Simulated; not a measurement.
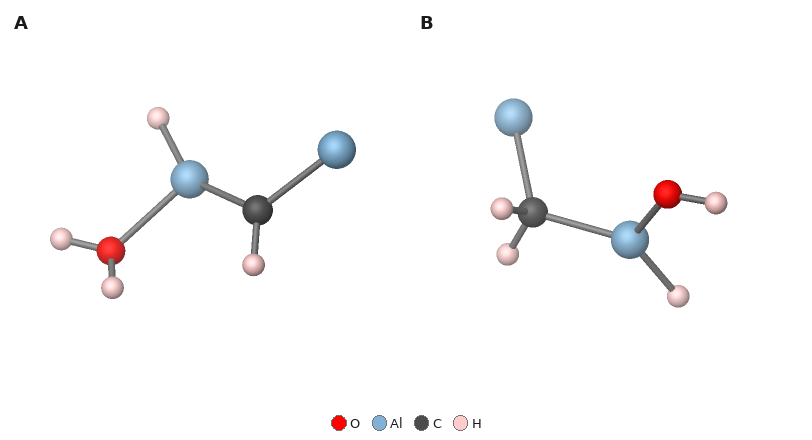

2 stationary structures of one formula. Geometries: PBE0-D4/def2-TZVP. Electronic energies: RHF-CCSD(T) (frozen core)/def2-TZVPP, without zero-point energy. No frequency run is at hand to confirm each as a minimum. Each is one conformer, not always the lowest.

Question: Which is lowest in energy, and by how much?

Answer: B is lowest (C1); A lies 2.684 eV above it (C1).

Give E(B) − E(A) in eV at these levels too: PBE0-D4/def2-TZVP; PBE0-D4/def2-TZVPP; PBE-D4/def2-TZVPP; RHF-CCSD(T) (frozen core)/def2-TZVPP; B3LYP-D4/def2-TZVPP; ωB97M-V/def2-TZVPP; r2SCAN-D4/def2-TZVPP.

```tsv
level	E(B) − E(A) (eV)
PBE0-D4/def2-TZVP	−2.700
PBE0-D4/def2-TZVPP	−2.672
PBE-D4/def2-TZVPP	−2.550
RHF-CCSD(T) (frozen core)/def2-TZVPP	−2.684
B3LYP-D4/def2-TZVPP	−2.731
ωB97M-V/def2-TZVPP	−2.750
r2SCAN-D4/def2-TZVPP	−2.647
```

Cost: 14 timed runs behind this (inputs of 8 atoms) needed 2.2 to 53 s of wall time each (median 5.5 s), on 2 threads of Arm Neoverse V2. The hosts were shared, so the times are rough. The program was a development build.
